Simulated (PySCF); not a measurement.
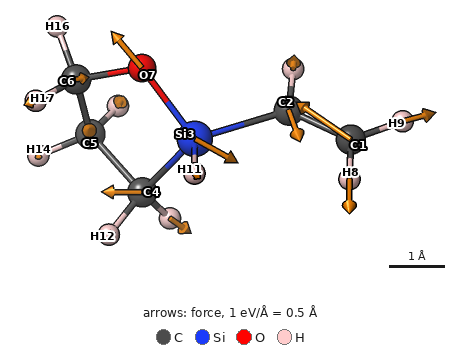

Starting geometry of C5H10OSi with the computed forces as orange arrows. The picture is a ball-and-stick view, seen at a tilt.

The start comes from GFN2-xTB. Its atoms were then displaced at random by about 0.01 Å.

Theory: PBE0-D3(BJ)/def2-SVP geometry optimisation, gas phase in PySCF. 

### What follows when this structure is relaxed?

It isn't relaxed: the largest force vector, on a C atom, is 2.75 eV/Å. The final displacements have little in common with the starting forces (cosine between the two patterns 0.10). The atom that moves furthest after the best rigid fit is an H atom (0.46 Å). Largest moves by element: H 0.46 Å, C 0.17 Å, O 0.13 Å, Si 0.12 Å. Near-neighbour distances that change, for instance: O–Si 1.625 → 1.685 Å, C–H 1.049 → 1.097 Å, C–H 1.069 → 1.100 Å, C–Si 1.886 → 1.860 Å. Among the angles between lasting bonds that change: Si–C–H 120.1° → 115.1°, C–Si–H 112.4° → 107.7°, C–C–H 108.8° → 113.0°. Among other motions, torsion angles change about C–Si by about 20°. After 10 geometry steps the energy has fallen by 25.1 kJ/mol.

The PBE0-D3(BJ)/def2-SVP geometry optimisation behind this (17 atoms in its input) took 3.2 min (wall time) on one thread of Arm Neoverse N1, with a peak memory of 0.61 GiB. The host was shared with other jobs.
